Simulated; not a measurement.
```yaml
crystal:
  lattice:
    - [3.41483, 0.00000, 0.00000]
    - [0.00000, 5.59734, 0.00000]
    - [0.00000, 0.00000, 6.01927]
  atoms:
    - { symbol: Li, position: [0.00000, 0.50644, 0.06861] }
    - { symbol: Li, position: [0.50000, 0.49356, 0.56861] }
    - { symbol: Tm, position: [0.00000, 0.96193, 0.72303] }
    - { symbol: Tm, position: [0.50000, 0.03807, 0.22303] }
    - { symbol: H, position: [0.50000, 0.19336, 0.69266] }
    - { symbol: H, position: [0.00000, 0.13736, 0.41650] }
    - { symbol: H, position: [0.50000, 0.83620, 0.52403] }
    - { symbol: H, position: [0.00000, 0.80664, 0.19266] }
    - { symbol: H, position: [0.50000, 0.86264, 0.91650] }
    - { symbol: H, position: [0.50000, 0.41807, 0.23019] }
    - { symbol: H, position: [0.00000, 0.58193, 0.73019] }
    - { symbol: H, position: [0.00000, 0.16380, 0.02403] }
```

Space group Pmn2₁; a generated structure, not necessarily the stable one; changed on purpose from its base cell (volume × 0.97, shape and atoms relaxed); computed without spin polarisation; no Hubbard U on the f states and no spin–orbit coupling.

Level of theory: DFT PBE, scalar-relativistic, plane waves, PAW; 4f electrons in the core of a trivalent norm-conserving potential.

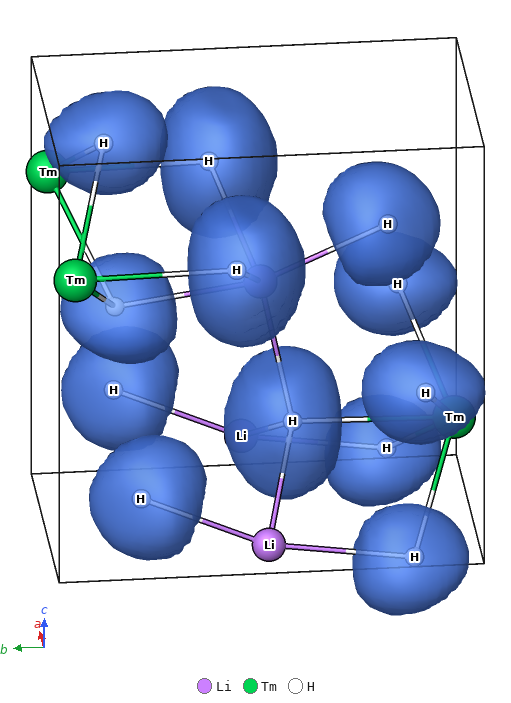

LiTmH₄. Isosurface of the electron localisation function at 0.85 (blue), seen at an oblique angle. Core shells and regions of very low density are left out. Sticks mark near contacts.

In a pseudopotential calculation such maps are meaningful between the atoms, not at the nuclei.

Describe the localisation domains.

The surface consists of eight regions around hydrogen nuclei, counted in one cell of 12 atoms. Regions shared between cells count once.

Values along some short contacts:
Li–H (1.84 Å): the ELF climbs to about 1 towards the hydrogen; a hydride-like H with a filled shell, bound largely ionically. Tm–H (2.09 Å): the ELF climbs to about 1 towards the hydrogen (a hydride-like H with a filled shell, bound largely ionically).

The PBE fixed-volume relaxation behind this (12 atoms in its input) needed 2 min (wall time) on one thread of Intel Xeon Platinum 8559C (Emerald Rapids), with a peak memory of 0.77 GiB. Command: `dft run input.yaml --threads 1 --pin off --max-ram 2816MiB --backend cpu --events-out ev --progress --plain --runs-dir out`. The host was shared, so the time is rough. The program was a development build.
